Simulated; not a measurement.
Single-point calculation of Ba

The run: single-point calculation of Ba (P6₃/mmc, 4 atoms in the cell). Method and program: DFT, PBE, plane waves, norm-conserving potentials, no spin polarisation.

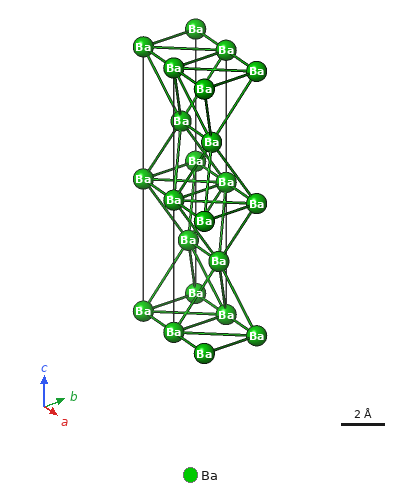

Fig. 1: The structure (ball-and-stick view of the cell of the calculation, repeated 2 × 1 × 1, seen slightly off an axis). Near neighbours in the crystal (not all of them lie inside the picture): Ba has 12 Ba at 3.98 to 3.99 Å.

### Input
```yaml
crystal:
  lattice:
    - [3.9786881117, 0.0, 0.0]
    - [-1.9893440558, 3.4456449785, 0.0]
    - [0.0, 0.0, 13.0492224175]
  atoms:
    - { symbol: Ba, position: [0.0, 0.0, 0.0] }
    - { symbol: Ba, position: [0.0, 0.0, 0.5] }
    - { symbol: Ba, position: [0.3333333333, 0.6666666667, 0.25] }
    - { symbol: Ba, position: [0.6666666667, 0.3333333333, 0.75] }
  symmetry: { detect: false }
kpoints:
  mp_grid: { grid: [6, 6, 4] }
scf:
  occupations: { method: fermi_dirac, width: 0.05 }
  convergence: { dr2_threshold: 1.0e-11 }
hamiltonian:
  xc: pbe
  pseudopotentials: { kind: nc }
output:
  forces: true
  stress: true
  eigenvalues: true
```

Launched with:
```bash
dft run input.yaml --threads 1 --pin off --max-ram 3072MiB --backend cpu --events-out ev --progress --plain --runs-dir out
```

### Log
```
Engine: dft, aarch64-unknown-linux-gnu
Pseudopotentials: kind: nc
Pseudopotential: Ba, nc, valence charge 10, recommended cutoff 770 eV (normal), Ba.nc.paw
Functional definition: PBE
  parameter kappa = 0.804
  parameter beta = 0.06672455060314922
  exchange = pbe_x(kappa = kappa, mu = beta*pi^2/3)
  correlation = pbe_c(beta = beta)
Crystal: 4 atoms, lattice volume = 178.894 Å³
Basis set: ecut = 770 eV, 8573 PW (Γ), exchange–correlation on 80×80×240 points (8 copies of the dense FFT grid, shifted against one another)
Bands: 24, of which v1, the nominal top of the filled ones, is band 20 counted from 1 (19 counted from 0)
Symmetry: 1 space group operations
k-points: 76 of 144 (time reversal used)
Non-local potential: Ba, projectors of the file, l = 0: 2, l = 1: 2, l = 2: 2, l = 3: 2
Initial density: superposition of atomic densities (chi_scale 0.1, normalization cell)
Initial wavefunctions: pseudopotential atomic-orbital guess
Functional: x = pbe(κ = 0.804, μ = 0.2195149727645171), c = pbe(β = 0.06672455060314922)
SCF iter   1: F=—  HF=-3045.209179 eV  |F-HF|=—  |Δ(HF+E_count)|=         —  Δρ=9.03e-3  dr2=1.37e-1  ethr=3.10e-3  ⟨swp⟩=9.6  Hψ=10982  notcnv=0
preconditioner: auto → Kerker (q_TF=auto, 2.126 Å⁻¹)  [metal: Δε(μ)=0.026 eV  Ē_g=10.873 eV  σ=0.050 eV  W_gap=0.13  n_scr=38 (ndim 8)  ℏωp=15.7 eV  f_vac=0.000  D(μ)=7.18/eV (n_scr^D=64)]
SCF iter   2: F=—  HF=-3045.184886 eV  |F-HF|=—  |Δ(HF+E_count)|=   2.43e-2  Δρ=5.23e-3  dr2=5.09e-2  ethr=3.41e-4  ⟨swp⟩=3.8  Hψ=3406  notcnv=0
SCF iter   3: F=—  HF=-3045.169434 eV  |F-HF|=—  |Δ(HF+E_count)|=   1.55e-2  Δρ=7.99e-4  dr2=9.67e-4  ethr=1.27e-4  ⟨swp⟩=3.0  Hψ=3659  notcnv=0
SCF iter   4: F=—  HF=-3045.169584 eV  |F-HF|=—  |Δ(HF+E_count)|=   1.50e-4  Δρ=3.15e-4  dr2=1.72e-4  ethr=2.42e-6  ⟨swp⟩=2.9  Hψ=3536  notcnv=0
SCF iter   5: F=—  HF=-3045.169558 eV  |F-HF|=—  |Δ(HF+E_count)|=   2.60e-5  Δρ=5.53e-5  dr2=2.65e-6  ethr=4.30e-7  ⟨swp⟩=2.5  Hψ=3229  notcnv=0
SCF iter   6: F=—  HF=-3045.169624 eV  |F-HF|=—  |Δ(HF+E_count)|=   6.60e-5  Δρ=7.92e-6  dr2=1.86e-7  ethr=6.63e-9  ⟨swp⟩=3.2  Hψ=3704  notcnv=0
SCF iter   7: F=—  HF=-3045.169624 eV  |F-HF|=—  |Δ(HF+E_count)|=   1.39e-8  Δρ=2.95e-6  dr2=2.72e-8  ethr=4.65e-10  ⟨swp⟩=3.3  Hψ=3642  notcnv=0
SCF iter   8: F=—  HF=-3045.169624 eV  |F-HF|=—  |Δ(HF+E_count)|=   4.46e-9  Δρ=4.33e-7  dr2=9.28e-10  ethr=6.81e-11  ⟨swp⟩=2.0  Hψ=3033  notcnv=0
SCF iter   9: F=—  HF=-3045.169624 eV  |F-HF|=—  |Δ(HF+E_count)|=  1.13e-10  Δρ=1.17e-7  dr2=7.58e-11  ethr=2.32e-12  ⟨swp⟩=3.2  Hψ=3998  notcnv=0
SCF iter  10: F=—  HF=-3045.169624 eV  |F-HF|=—  |Δ(HF+E_count)|=  1.91e-11  Δρ=4.74e-8  dr2=1.05e-11  ethr=1.00e-12  ⟨swp⟩=10.0  Hψ=11675  notcnv=0
SCF iter  11: F=-3045.169624 eV  HF=-3045.169624 eV  |F-HF|=9.09e-13  |Δ(HF+E_count)|=  1.82e-12  Δρ=1.42e-8  dr2=7.43e-13  ethr=1.00e-12  ⟨swp⟩=6.9  Hψ=8680  notcnv=0
SCF 1 converged in 11 iterations: F = -3045.169624 eV  dr2 = 7.43e-13
```

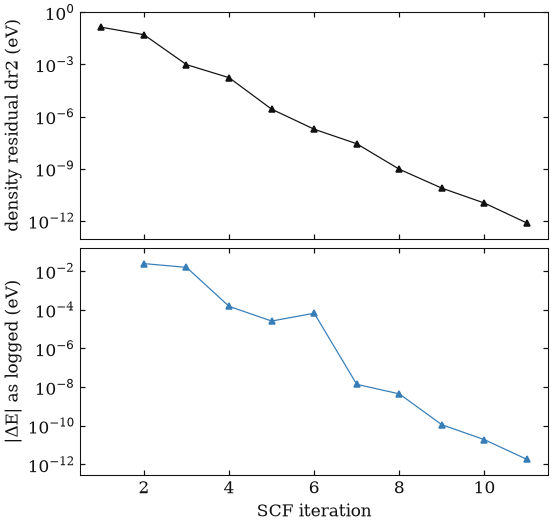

Fig. 2: Convergence of the self-consistent field: density residual dr2 and size of the energy change against the SCF iteration. The residual falls at every step.

```
SCF converged after 11 iterations
Free energy (F): -3045.169624 eV
Harris-Foulkes:  -3045.169624 eV  (|F-HF|=9.09e-13)
Internal energy: -3045.111763 eV  (E = F + TS)
E sigma→0 (E₀):  -3045.140693 eV
Entropy (-TS):   -0.057861 eV (-14.465 meV/atom)
Fermi energy:    8.968711 eV
--- Per-component energies (eV) ---
  E_band       = -199.252454
  E_kinetic    = 719.782915
  E_local      = -1478.327410  (includes V_loc(G=0)·N_el)
  E_nonlocal   = 420.196174
  E_hartree    = 354.020433
  E_xc         = -717.451957
  E_vxc        = -568.944999  (∫ρ·V_xc dr)
  E_ewald      = -2343.331918
  E_smearing   = -0.057861  (= −TS)
  E_closure    = -0.000000  (closes the sum)
  Σ components = -3045.169624   (vs F -3045.169624, Δ=0.00e0)
--- Forces (eV/Å), atoms counted from 1 ---
  atom   1  Ba    -0.00000000    -0.00000000    -0.00000014
  atom   2  Ba     0.00000000     0.00000000     0.00000014
  atom   3  Ba     0.00000000     0.00000000    -0.00000016
  atom   4  Ba     0.00000000    -0.00000000     0.00000016
  max |Σ_I F_I| component: 3.33e-9 eV/Å
--- Stress (GPa, compression-positive) ---
        4.529528       0.000000       0.000000
        0.000000       4.529528      -0.000000
        0.000000      -0.000000       4.260015
  P = ⅓ Tr σ = 4.4397 GPa (44.397 kbar)
--- Band table (eV; the first three rows and the last of 76) ---
  k-point 0: bands = ["-19.4956", "-19.4240", "-19.4025", "-19.3284", "-5.3518", "-4.7689", "-4.7473", "-4.2266", "-4.2266", "-4.1581", "-4.1581", "-4.1375", "-4.1375", "-4.0718", "-4.0669", "-4.0669", "6.2048", "7.4632", "7.4704", "7.8481", "10.1851", "10.2408", "10.8864", "10.8864"]
  k-point 1: bands = ["-19.4895", "-19.4466", "-19.3796", "-19.3349", "-5.3091", "-4.9944", "-4.5086", "-4.2207", "-4.2207", "-4.1796", "-4.1796", "-4.1284", "-4.1157", "-4.1157", "-4.0731", "-4.0731", "6.3132", "7.0403", "7.7502", "7.8551", "10.3241", "10.3706", "10.8784", "10.9194"]
  k-point 2: bands = ["-19.4722", "-19.4722", "-19.3531", "-19.3531", "-5.1854", "-5.1854", "-4.2851", "-4.2851", "-4.2042", "-4.2042", "-4.2042", "-4.2042", "-4.0904", "-4.0904", "-4.0904", "-4.0904", "6.6152", "6.6152", "7.8499", "7.8499", "10.6012", "10.6012", "10.7510", "10.7510"]
  k-point 75: bands = ["-19.3205", "-19.3205", "-19.2766", "-19.2766", "-5.2877", "-5.2877", "-5.1909", "-5.1909", "-4.5912", "-4.5912", "-4.4797", "-4.4797", "-4.3561", "-4.3561", "-4.2760", "-4.2760", "7.9775", "7.9775", "8.1600", "8.1600", "8.6235", "8.6235", "10.2089", "10.2089"]
```

### Summary

| quantity | value |
| --- | --- |
| outcome | converged |
| space group (tolerance 0.01 Å) | P6₃/mmc (194) |
| electrons treated | 40 |
| free energy | −3045.1696 eV |
| Fermi energy | 8.969 eV |
| pressure | 4.44 GPa |
| largest force (length of the vector) | under 0.001 eV/Å |
| hardware | 1 thread of Arm Neoverse V2, 24 GiB of memory available, shared host |
| wall time | 72 s |
| peak memory | 0.7 GiB |

Settings chosen away from the usual ones: scf.convergence.dr2_threshold = 1e-11, crystal.symmetry = {"detect": false}.
